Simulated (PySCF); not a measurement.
C6H11NO2 (SMILES C=CCNC(=O)COC)

The calculation's input:

```
{"job": {"kind": "nmr", "xc": "PBE0", "basis": "pcSseg-1"}, "charge": 0, "multiplicity": 1}
C     -3.698759     0.102547    -0.448545
C     -2.586225    -0.455880    -0.011539
C     -1.450794     0.297104     0.612094
N     -0.186184    -0.045476    -0.001680
C      0.792312    -0.702075     0.647702
O      0.745565    -1.019489     1.817327
C      1.993496    -1.028522    -0.248053
O      2.165772    -0.127191    -1.317421
C      2.724066     1.105315    -0.922998
H     -3.863223     1.165807    -0.382496
H     -4.497410    -0.477515    -0.877667
H     -2.435606    -1.524575    -0.083596
H     -1.621036     1.376641     0.540934
H     -1.354168     0.017211     1.667360
H     -0.063004     0.133560    -0.988151
H      1.819008    -2.010155    -0.700422
H      2.892264    -1.089248     0.379175
H      2.086549     1.626459    -0.200113
H      2.817233     1.704600    -1.826683
H      3.714997     0.961558    -0.477657
```

Command:

```sh
OMP_NUM_THREADS=1 python probes_run.py task.json out
```

Geometry: GFN2-xTB.

Theory: PBE0/pcSseg-1, SCF density, gas phase, non-relativistic (PySCF).

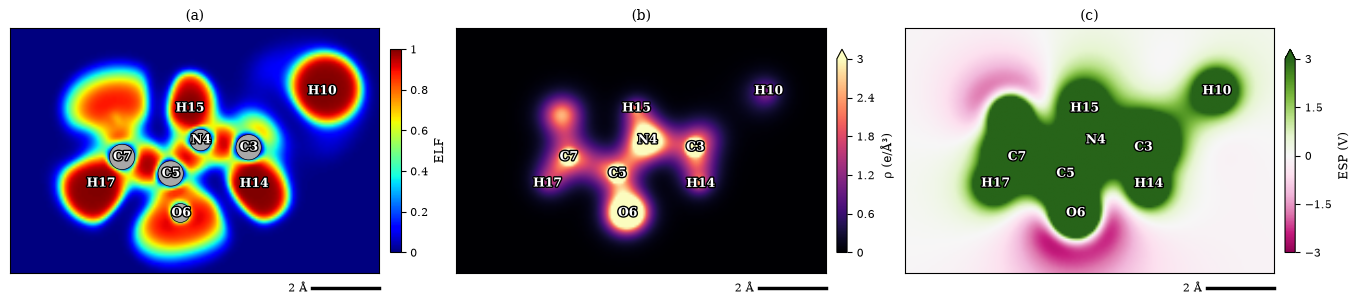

Figure 1. (a) electron localisation function; (b) total electron density; (c) electrostatic potential on the plane of atoms C3, N4 and H15. Grey discs cover the atomic cores in the ELF map.

**What does the map show?**

- The plane passes through C, N, O and H nuclei.
- C–O (1.21 Å): the density is about 3.2 e/Å³ at the midpoint; the ELF peaks at about 0.85 between the atoms: a short, multiple covalent bond.
- C–N (1.35 Å): ρ is about 2.4 e/Å³ halfway; the ELF peaks at about 0.90 between the atoms: a covalent bond.
- N–H (1.01 Å): ρ is about 2.9 e/Å³ halfway; the ELF climbs to about 1 towards the hydrogen, as it does in any bond to H: a covalent bond by its length.
- C–N (1.45 Å): ρ is about 1.9 e/Å³ halfway; the ELF peaks at about 0.95 between the atoms, as expected for localised, covalent bonding.
- C–H (1.10 Å): the density is about 2 e/Å³ at the midpoint; the ELF climbs to about 1 towards the hydrogen: a covalent bond by its length.
- The ELF also peaks beside O6 and O8, away from the bonds: lone-pair regions.
- In this plane, outside the dense part of the molecule, the potential is most negative (−2.5 V) near O6.

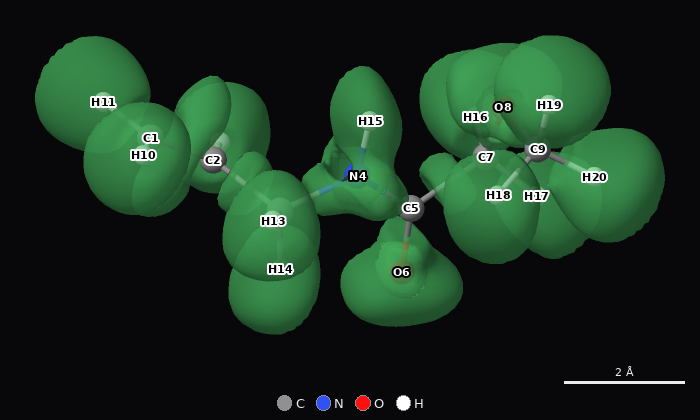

Figure 2. Isosurface of the ELF at 0.75 (green), seen from one side. Core shells and regions of very low density are left out.

**What do the ELF domains correspond to?**

The ELF exceeds this value in three regions between bonded C–C atoms (shared pairs), ten regions around hydrogen nuclei, two regions on O in which the atom's valence shell and bonds are merged and one joined region spread over several atoms (H, N), in which their bonds and any lone pairs are merged. Along the contacts the grid gives the following. C–C (1.32 Å): the ELF peaks at about 0.90 between the atoms: a multiple bond.

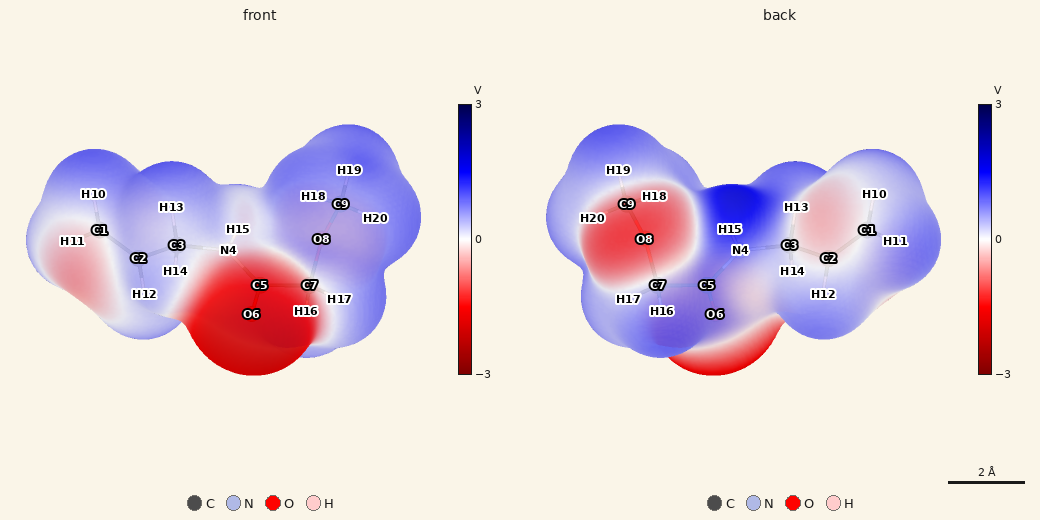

Figure 3. The electrostatic potential painted on the density surface at 0.002 e/bohr³, seen from the front and from behind; red is negative and blue positive.

**Describe the electrostatic potential map.**

The most negative region (about −2.0 V, or −46 kcal/mol for a unit charge) lies over O6, the most positive (about +1.6 V, or +37 kcal/mol for a unit charge) over H15. O6 is a likely acceptor of a hydrogen bond.

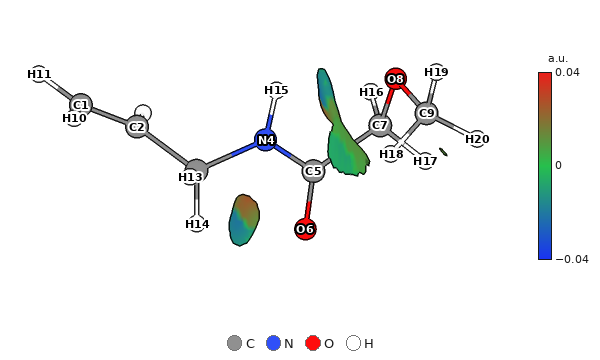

Figure 4. Non-covalent interaction (NCI) plot: the surface where the reduced density gradient is 0.6, for densities under 0.05 a.u., coloured by sign(λ₂)ρ; seen from one side.

**What holds or crowds the atoms apart from the covalent bonds?**

H15···O8 (2.3 Å): a hydrogen bond (blue, attractive); between H14 and C3 on one side and O6 and C5 on the other: a weak contact, attractive (blue-green) on one side and crowded (olive to red) on the other.

Timing: the PBE0/pcSseg-1 NMR shielding run behind this (20 atoms in its input) took 45 s (wall time) on one thread of Arm Neoverse V2, with a peak memory of 0.93 GiB. The host was shared with other jobs, which can slow a run.
